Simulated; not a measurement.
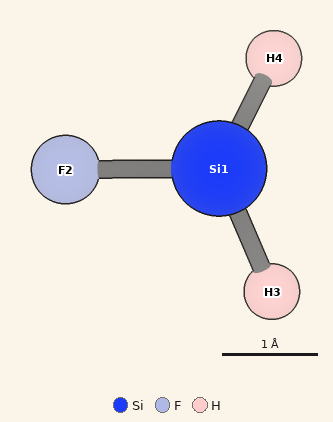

Fig. 1: The structure as given in the input (ball-and-stick view, seen at a tilt; atoms are numbered from 1 in the order of the input).

**SiH$_{2}$F: single-point calculation**

The run: single-point calculation of SiH$_{2}$F, multiplicity 2. Method and program: MP2/def2-SVP, UHF.

The geometry was optimised with B3LYP/def2-SVP.

### Input file
```yaml
crystal:
  periodic: [false, false, false]
  atoms:
    - symbol: Si
      position_ang: [0.176018, -1.115286, 0.663720]
    - symbol: F
      position_ang: [1.216280, -1.887527, -0.330765]
    - symbol: H
      position_ang: [-0.747690, -2.135100, 1.255776]
    - symbol: H
      position_ang: [0.970492, -0.430887, 1.733269]
basis:
  gaussian:
    orbitals: def2-SVP
magnetization:
  spin_polarized: true
  initial_magnetization: 1
correlation:
  method: mp2
  frozen_orbitals: {F: 1, H: 0, Si: 5}
```

Launched with:
```bash
dft run in.yaml --threads 1 --pin off --max-ram 3480MiB --events-out events.jsonl --progress --plain --runs-dir runs
```

### Log
```
Functional definition: HF
  name "HF"
  exchange = exact_x
  correlation = 0
398 factors; integrals over basis functions are off by at most 1.1e-3 eV
mean field evaluation 1: about -10593.7013 eV, gradient 1.7e1 eV
mean field evaluation 2: about -10593.7020 eV, gradient 1.7e1 eV
mean field evaluation 4: about -10595.1309 eV, gradient 1.7e0 eV
mean field evaluation 8: about -10595.1719 eV, gradient 1.1e-3 eV
mean field -10595.17187311 eV, -389.3653846715 hartree, gradient 2.4e-6 eV, S^2 0.752416; 0 other end points of the search recorded, 0 dependent functions left out
6 core orbitals not correlated: weight in the atoms' cores, before any rotation towards them, 1.000 or more for the frozen orbitals, at most 0.000 for the correlated occupied ones
reference -10595.17187311 eV, -389.3653846715 hartree; 7, 6 occupied and 29, 30 virtual orbitals, 398 factors
second order -7.36358852 eV of doubles, -0.00000000 eV of singles
Total energy: -10602.53546163 eV, -389.6359915583 hartree
```

### Results in brief

```csv
quantity,value
outcome,converged
total energy,−389.635992 hartree
SCF energy,−389.365385 hartree
MP2 energy,−389.635992 hartree
correlation energy,−0.270607 hartree
basis functions,42
⟨S²⟩,0.752
SCF solution under orbital rotations,stable
hardware,"1 thread of Arm Neoverse N1, 24 GiB of memory available, shared host"
peak memory,0.083 GiB
```

Run time: the run behind this (4 atoms in its input) took 0.3 s of wall time on one thread of Arm Neoverse N1. The machine was shared, and the program was a development build.
